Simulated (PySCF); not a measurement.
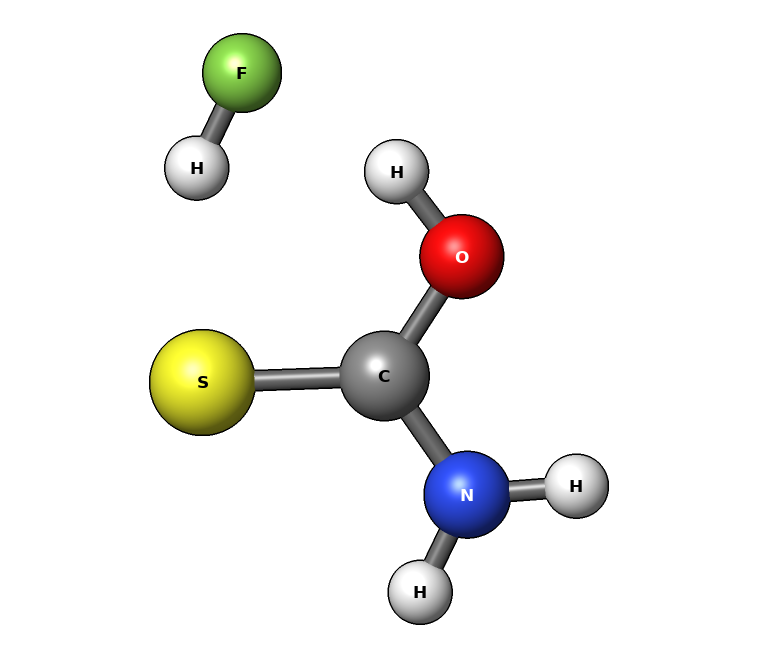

A ball-and-stick model of a molecule.

The geometry was computed by an optimisation with PBE0-D4/def2-TZVP. No frequency run is at hand to confirm it as a minimum.

Q: Which formula does it have?

A: CH₄FNOS, 9 atoms: 1 carbon, 4 hydrogen, 1 fluorine, 1 nitrogen, 1 oxygen and 1 sulfur. Judged by distances it falls into 2 fragments: CH3NOS, HF.

Q: How many bonds of each kind are drawn?

A: 2 N–H, 1 O–H, 1 C–S, 1 C–O, 1 C–N, 1 F–H. Sticks follow a distance rule.

Q: What is the point group of this geometry?

A: Cs.

The PBE0-D4/def2-TZVP run behind this (9 atoms in its input) took 3.4 min (wall time) on 4 threads of Arm Neoverse V1. The host was shared with other jobs.
